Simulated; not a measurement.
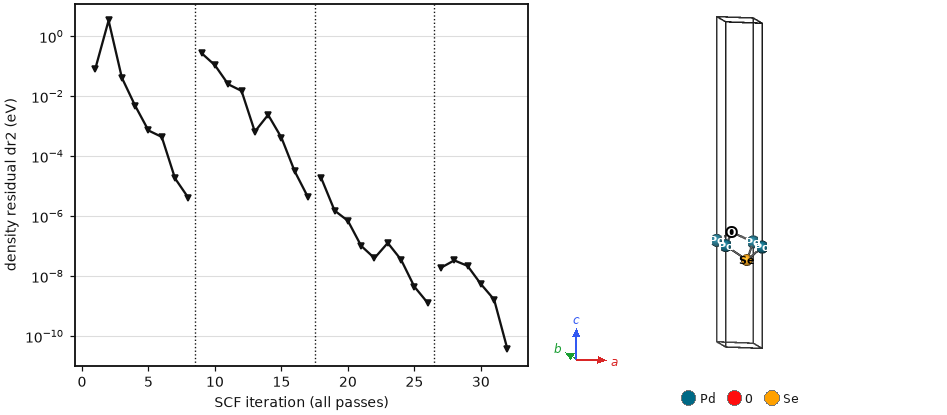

Beside the plot: the structure.

Plot: SCF iterations of a calculation: density residual dr2. PdSeO (slab, 3 atoms in the cell; shear_xy strain +2.0%); DFT, HSE06, plane waves, PAW; cutoff 420 eV, 6×6×1 k-mesh, fixed occupations. The run starts with a semilocal functional; after that each stretch between dotted lines is one SCF of the hybrid functional between two exact rebuilds of the exchange operator by the outer loop. The starting density is a sum of atomic densities corrected by a trained network. The program stopped passes 1 and 2 early, since the exchange operator was about to change.

It did not finish: the time limit cut it off after 32 iterations in all. There are 4 passes, of 8, 9, 9 and 6 iterations. In pass 4, the residual goes from 1.9 × 10⁻⁸ at the first step to 4 × 10⁻¹¹ at the last. The residual starts near 0.08 and ends near 4 × 10⁻¹¹ eV.

The HSE06 single point behind this (3 atoms in its input) was stopped at its time limit after 7.7 min of wall time on 4 threads of Arm Neoverse N1, with a peak memory of 2.8 GiB. The host was shared, so the time is rough. The program was a development build.
